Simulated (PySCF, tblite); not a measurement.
# C5H4BrN3: geometry, infrared bands and NMR shifts

Wanted: the infrared bands and NMR shifts of C5H4BrN3 (`C=Cc1cc(Br)nnn1`), by calculation.

The runs use tblite 0.8.0 and PySCF 2.14.0, with density-fitted response routines of our own; the level of theory stands in each step. All values are computed, except where a source is named. Atoms count from 0, in the outputs and in this text.

### 1 The starting structure

13 atoms, charge 0, multiplicity 1; geometry from: force field or distance geometry start.

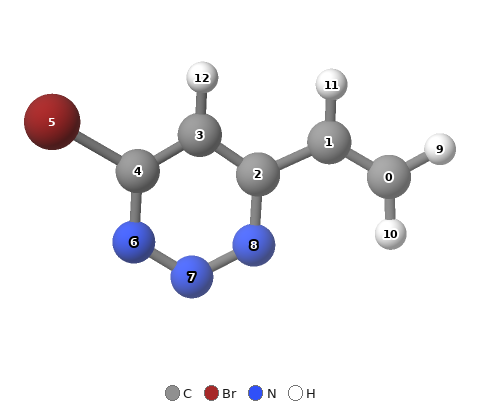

The starting geometry (carbon grey, bromine red, nitrogen blue, hydrogen white), atoms numbered.

### 2 Geometry optimisation with GFN2-xTB

Job settings and geometry (Å):

```
{"job": {"kind": "relax", "xc": "GFN2-xTB", "basis": "xTB"}, "charge": 0, "multiplicity": 1}
C     -2.551400     0.099800    -0.143600
C     -1.422700    -0.455900     0.265800
C     -0.064700     0.045500    -0.034300
C      1.036000    -0.586600     0.426300
C      2.220500    -0.020600     0.079500
Br     3.838000    -0.809200     0.656500
N      2.303900     1.091700    -0.690300
N      1.206100     1.651500    -1.096100
N      0.024500     1.156000    -0.796600
H     -3.524800    -0.327000     0.129800
H     -2.576100     0.996500    -0.760100
H     -1.473700    -1.358800     0.890800
H      0.980100    -1.482400     1.054700
```

Command:

```console
$ OMP_NUM_THREADS=1 python probes_run.py task.json out
```

This one command runs all jobs of the session in turn.

Log:

```text
step      E/eV     max force
  0    -693.74958    3.237
  1    -693.87431    1.646
  2    -693.90869    0.358
  3    -693.91487    0.273
  4    -693.91974    0.204
  5    -693.92310    0.134
  6    -693.92471    0.108
  7    -693.92615    0.135
  8    -693.92718    0.114
  9    -693.92824    0.106
 10    -693.92926    0.089
 11    -693.93007    0.071
 12    -693.93060    0.072
 13    -693.93104    0.067
 14    -693.93157    0.075
 15    -693.93224    0.076
 16    -693.93296    0.103
 17    -693.93360    0.095
 18    -693.93411    0.068
 19    -693.93452    0.053
 20    -693.93487    0.055
 21    -693.93518    0.064
 22    -693.93547    0.059
 23    -693.93568    0.038
 24    -693.93580    0.033
 25    -693.93585    0.022
 26    -693.93588    0.016
 27    -693.93590    0.011
 28    -693.93590    0.008
```

Step by step:

```tsv
step	energy from step 0 (eV)	largest force (eV/Å)
0	0.0000	3.2373
1	-0.1247	1.6461
2	-0.1591	0.3576
3	-0.1653	0.2731
4	-0.1702	0.2043
5	-0.1735	0.1336
6	-0.1751	0.1081
7	-0.1766	0.1352
8	-0.1776	0.1143
9	-0.1787	0.1060
10	-0.1797	0.0894
11	-0.1805	0.0714
12	-0.1810	0.0720
13	-0.1815	0.0667
14	-0.1820	0.0749
15	-0.1827	0.0758
16	-0.1834	0.1029
17	-0.1840	0.0947
18	-0.1845	0.0683
19	-0.1849	0.0535
20	-0.1853	0.0551
21	-0.1856	0.0635
22	-0.1859	0.0585
23	-0.1861	0.0383
24	-0.1862	0.0333
25	-0.1863	0.0218
26	-0.1863	0.0156
27	-0.1863	0.0108
28	-0.1863	0.0077
```

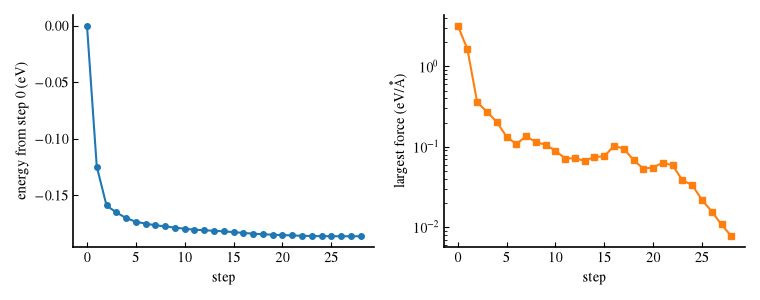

Energy and force, step by step.

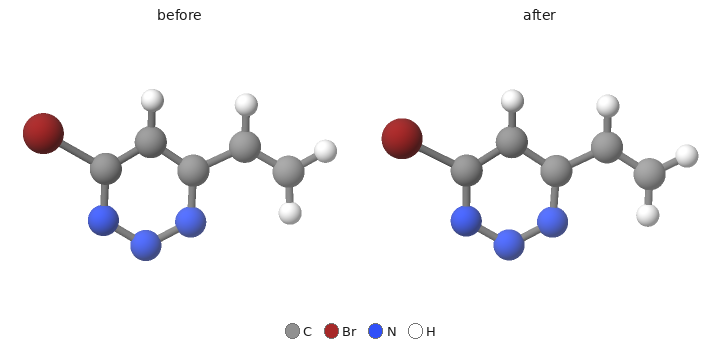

Before and after, at one scale.

Distances of close pairs at the start and the end, largest changes first:

```tsv
bond	before (Å)	after (Å)	change (Å)
C2–C3	1.350	1.400	+0.050
N7–N8	1.316	1.277	-0.039
C4–N6	1.355	1.322	-0.034
C3–C4	1.358	1.385	+0.028
C1–C2	1.478	1.453	-0.026
C0–H9	1.097	1.076	-0.021
C1–H11	1.099	1.082	-0.018
C3–H12	1.096	1.079	-0.017
```

The end geometry stands in the next job.

### 3 Infrared spectrum with GFN2-xTB

Job settings and geometry (Å):

```
{"job": {"kind": "ir", "xc": "GFN2-xTB", "basis": "xTB"}, "charge": 0, "multiplicity": 1}
C     -2.547478     0.123001    -0.157169
C     -1.444453    -0.472360     0.283967
C     -0.113140     0.023341    -0.019101
C      1.039387    -0.616378     0.452064
C      2.228674    -0.016190     0.071800
Br     3.903982    -0.728377     0.607417
N      2.260582     1.072590    -0.676626
N      1.151401     1.605162    -1.073153
N      0.006176     1.126406    -0.774893
H     -3.526782    -0.257818     0.074703
H     -2.484036     1.010284    -0.764096
H     -1.483955    -1.364033     0.895152
H      1.005254    -1.505142     1.062207
```

Log:

```text
mode    cm-1     km/mol
  1      63.6      0.35
  2     132.2      5.47
  3     148.0      0.52
  4     157.7      0.02
  5     244.6      1.81
  6     283.1      1.73
  7     342.8      1.56
  8     449.1      0.20
  9     467.2      3.56
 10     570.7      0.57
 11     676.1      0.07
 12     706.8     16.91
 13     768.7      8.13
 14     847.8      7.40
 15     865.1     36.04
 16     913.5      6.85
 17    1010.1     26.93
 18    1016.5      6.91
 19    1039.8     10.32
 20    1086.4     18.97
 21    1098.6     34.95
 22    1207.9     35.23
 23    1285.6     21.44
 24    1314.7     30.32
 25    1350.2      0.11
 26    1386.6      3.94
 27    1446.9    144.50
 28    1485.8    389.48
 29    1657.9     28.97
 30    3066.1     19.44
 31    3090.9      9.90
 32    3112.5      1.25
 33    3149.4     15.18
```

The strongest bands and the atoms that carry them (share of the mass-weighted mode):

```tsv
cm⁻¹	km/mol	atoms
865	36.0	C4 19 %, C3 15 %, N7 13 %, N6 11 %
1010	26.9	H11 47 %, H10 44 %
1099	35.0	N6 31 %, N7 29 %, N8 14 %
1208	35.2	C4 23 %, C2 19 %, H11 17 %, N7 13 %
1315	30.3	N8 25 %, N6 20 %, N7 15 %, C4 10 %
1447	144.5	C2 40 %, C3 17 %, C4 16 %, N6 11 %
1486	389.5	C3 34 %, C4 29 %, C2 12 %, N8 11 %
1658	29.0	C1 50 %, C0 40 %
```

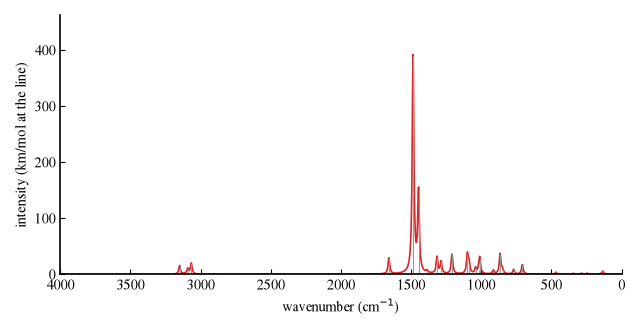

The infrared spectrum from these modes, unscaled. Lines are broadened to a width of 14 cm⁻¹ (Lorentzian).

### 4 Nuclear shieldings: PBE0/pcSseg-1

The job, as its differences from that of step 3:

```diff
@@ -1,2 +1,2 @@
-{"job": {"kind": "ir", "xc": "GFN2-xTB", "basis": "xTB"}, "charge": 0, "multiplicity": 1}
+{"job": {"kind": "nmr", "xc": "PBE0", "basis": "pcSseg-1"}, "charge": 0, "multiplicity": 1}
 C     -2.547478     0.123001    -0.157169
```

Level: GIAO PBE0/pcSseg-1 NMR shielding, non-relativistic, gas phase.

Log:

```text
coarse grid: 58480 points
cycle   1  E = -2930.1640929339  dE =  5.569e-01  |g| = 8.225e-01  |ddm| = 4.000e+00
cycle   2  E = -2930.1387805982  dE =  2.531e-02  |g| = 6.595e-01  |ddm| = 1.090e+00
cycle   3  E = -2930.2004239523  dE = -6.164e-02  |g| = 2.980e-01  |ddm| = 8.235e-01
cycle   4  E = -2930.2211523999  dE = -2.073e-02  |g| = 9.319e-02  |ddm| = 3.306e-01
cycle   5  E = -2930.2228642216  dE = -1.712e-03  |g| = 2.932e-02  |ddm| = 1.058e-01
cycle   6  E = -2930.2230351018  dE = -1.709e-04  |g| = 6.187e-03  |ddm| = 2.825e-02
cycle   7  E = -2930.2230421264  dE = -7.025e-06  |g| = 2.384e-03  |ddm| = 8.289e-03
final grid: 123584 points
cycle   8  E = -2930.2230446109  dE =  3.604e-06  |g| = 4.442e-03  |ddm| = 7.194e-03
cycle   9  E = -2930.2230290644  dE =  1.555e-05  |g| = 8.974e-03  |ddm| = 1.319e-02
cycle  10  E = -2930.2230496159  dE = -2.055e-05  |g| = 6.084e-04  |ddm| = 8.836e-03
cycle  11  E = -2930.2230496947  dE = -7.886e-08  |g| = 9.335e-05  |ddm| = 5.250e-04
cycle  12  E = -2930.2230496965  dE = -1.791e-09  |g| = 2.165e-05  |ddm| = 9.700e-05
cycle  13  E = -2930.2230496966  dE = -9.459e-11  |g| = 7.346e-06  |ddm| = 2.575e-05
converged SCF energy = -2930.2230496966

GIAO shielding tensors (ppm)
atom      isotropic    diamagn.    paramagn.     s11        s22        s33       span
  0 C       47.031     252.520    -205.489    -73.159     37.265    176.988    250.147
  1 C       48.501     254.103    -205.602    -63.713     66.438    142.777    206.490
  2 C       29.432     252.297    -222.865    -83.168     18.717    152.747    235.915
  3 C       60.273     255.158    -194.885    -38.299     68.717    150.402    188.702
  4 C        9.132     249.069    -239.937    -87.911     28.066     87.241    175.152
  5 Br    1847.138    3120.357   -1273.219   1296.422   1411.286   2833.706   1537.283
  6 N     -162.376     324.904    -487.280   -480.936   -216.143    209.951    690.886
  7 N     -268.208     310.360    -578.567   -752.819   -228.290    176.486    929.305
  8 N     -148.771     326.412    -475.183   -494.245   -200.581    248.513    742.759
  9 H       25.217      27.579      -2.362     22.408     24.915     28.328      5.920
 10 H       23.389      30.426      -7.036     21.470     21.597     27.101      5.632
 11 H       24.947      31.283      -6.335     22.763     22.951     29.128      6.365
 12 H       24.577      31.856      -7.280     20.045     22.109     31.577     11.532
```

Run time: 43 s. Hardware: 1 thread of Intel Xeon Platinum 8488C, shared host; peak memory 0.86 GiB.

Shifts follow as δ = σ(reference) − σ, with reference shieldings (ppm) from runs at the same level and on the same kind of geometry: 1H TMS 31.72, 13C TMS 186.9, 15N NH3 267.7, 79Br HBr 2622. The references are single molecules in the gas phase, so shifts against H2O, NH3, PH3, H3PO4 or CFCl3 are not on the usual liquid scales and can be off by tens of ppm.

```tsv
atoms	environment	σ (ppm)	δ (ppm)	δ scaled to CDCl3
C4	aromatic carbon bearing bromine	9.1	177.8	156.8
C2	substituted aromatic carbon next to a ring nitrogen	29.4	157.5	151.8
C0	terminal =CH2 carbon	47.0	139.9	134.6
C1	alkene CH	48.5	138.4	133.2
C3	aromatic CH	60.3	126.7	121.7
H10	hydrogen on a terminal =CH2 carbon	23.39	8.33	7.96
H12	hydrogen on an aromatic CH	24.58	7.14	6.84
H11	hydrogen on an alkene CH	24.95	6.77	6.49
H9	hydrogen on a terminal =CH2 carbon	25.22	6.50	6.23
Br5	bromine bonded to C	1847	775	–
N7	pyridine-type ring nitrogen	-268.2	535.9	–
N6	pyridine-type ring nitrogen	-162.4	430.1	–
N8	pyridine-type ring nitrogen	-148.8	416.5	–
```

The scaled column applies a straight-line fit of computed shieldings to shifts measured in CDCl3, with any fitted terms for Cl, Br or S neighbours (root-mean-square error 0.16 ppm for H, 1.9 ppm for C).

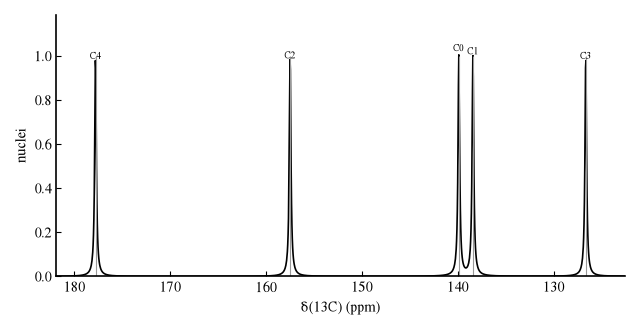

13C lines at the computed shifts, without couplings. Lines are broadened to a width of 0.20 ppm (Lorentzian).

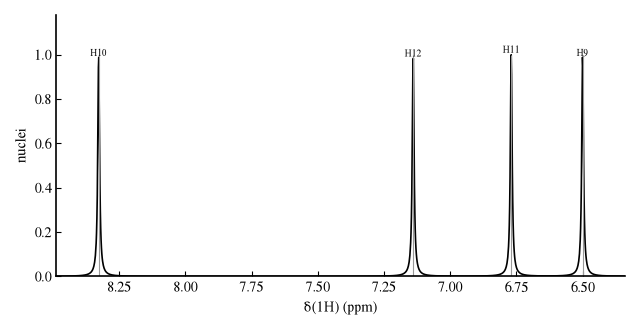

1H lines at the computed shifts, without couplings. Lines are broadened to a width of 0.01 ppm (Lorentzian).

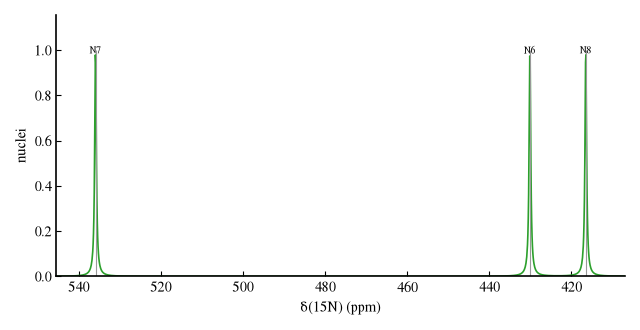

15N lines at the computed shifts, without couplings. Lines are broadened to a width of 0.48 ppm (Lorentzian).

The run also stored atomic charges by several schemes (e):

```tsv
atoms	Mulliken	IAO	Hirshfeld	ESP fit
C0	-0.04	-0.25	-0.05	0.10
C1	-0.24	-0.17	-0.05	-1.09
C2	0.24	0.14	0.07	1.41
C3	-0.03	-0.18	-0.05	-0.76
C4	0.17	0.07	0.06	0.53
Br5	-0.04	0.05	0.01	-0.06
N6	-0.25	-0.17	-0.12	-0.40
N7	-0.01	0.00	-0.03	-0.02
N8	-0.30	-0.18	-0.09	-0.44
```

Mulliken charges:

C0 -0.04; C1 -0.24; C2 0.24; C3 -0.03; C4 0.17; Br5 -0.04; N6 -0.25; N7 -0.01; N8 -0.30; H9 0.13; H10 0.15; H11 0.10; H12 0.11

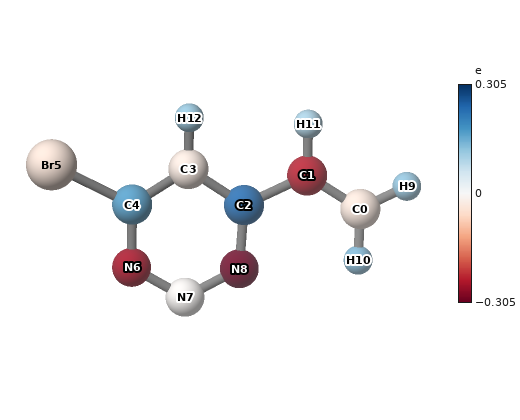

Mulliken charges, as colours on the atoms.

Mayer bond orders: C0–C1 1.92, C1–C2 1.06, C2–C3 1.27, C3–C4 1.27, C4–Br5 1.08, C4–N6 1.42, N6–N7 1.34, N7–N8 1.42, N8–C2 1.35.

Ring of atoms C2, C3, C4, N6, N7, N8: NICS(0) -3.4, NICS(1) -10.1, NICS(1)zz -22.7 ppm (means of both faces).

Orbitals, density, ELF and potential are computed afterwards from the orbital file.

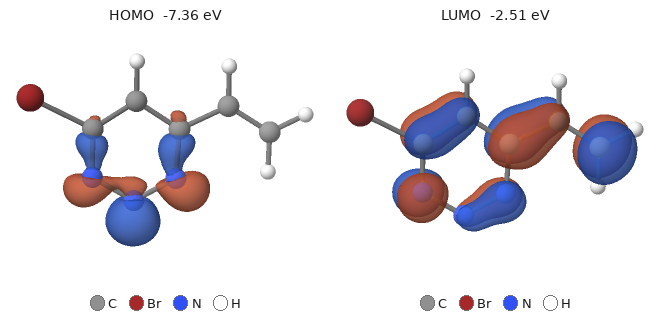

Frontier orbitals at PBE0/pcSseg-1; each surface holds 70 % of the orbital's density, blue and red mark the sign.

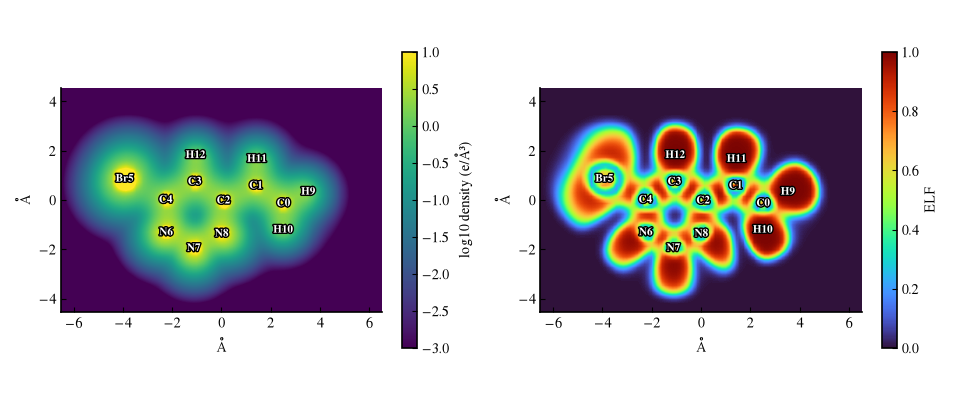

Density (left) and ELF (right) in a plane through or near 13 of the atoms.

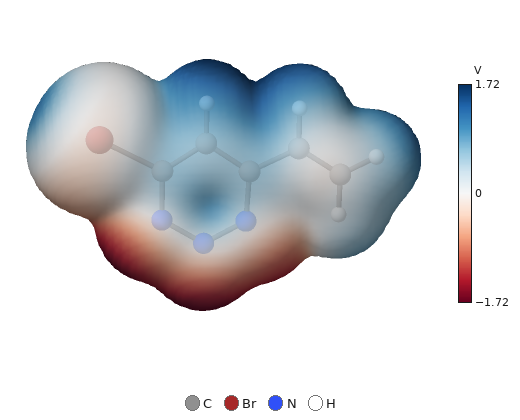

Electrostatic potential on the surface of density 0.002 e/bohr³; red is low, blue high. It runs from -1.72 V near N7 to 1.67 V near H12.

### 5 Summary of results

| quantity | value |
| --- | --- |
| strongest single infrared mode (GFN2-xTB) | 1486 cm⁻¹, 389 km/mol |
| zero-point energy (GFN2-xTB) | 52.1 kcal/mol |
| 13C shifts against TMS (PBE0/pcSseg-1) | 177.8, 157.5, 139.9, 138.4, 126.7 ppm |
| 1H shifts against TMS (PBE0/pcSseg-1) | 8.33, 7.14, 6.77, 6.50 ppm |
| 79Br shifts against HBr (PBE0/pcSseg-1) | 775 ppm |
| 15N shifts against NH3 (PBE0/pcSseg-1) | 535.9, 430.1, 416.5 ppm |
| surface potential, least and greatest | -1.72 V and 1.67 V |

Relaxing lowered the energy by 0.186 eV in 28 steps; the close pair that moved most is C2–C3, from 1.350 to 1.400 Å. No mode is imaginary among the 33: a minimum at this level. The strongest single mode, at 1486 cm⁻¹, is carried by C3, C4, C2, N8. Unscaled tight-binding wavenumbers are off by several per cent, some by more. Its intensities can rank the bands wrongly. C4 stands next to heavy halogen, whose spin-orbit shielding this run leaves out, so the computed shift lies too far downfield, most of all for carbon beside Br or I. At PBE0/pcSseg-1: Shielding is most anisotropic at Br5 (span 1537 ppm, paramagnetic term -1273 ppm). NICS(1)zz of -23 ppm above the planar ring from C2 marks a diatropic (aromatic) ring current. At PBE0/pcSseg-1, counted by nearest atom on the grid, the HOMO lies on N7 46 %; N8 22 %, the LUMO on C0, C2 about 19 % each; N6 16 %. Spin-orbit coupling is left out, which matters for shieldings and couplings at and beside the heavy atoms.
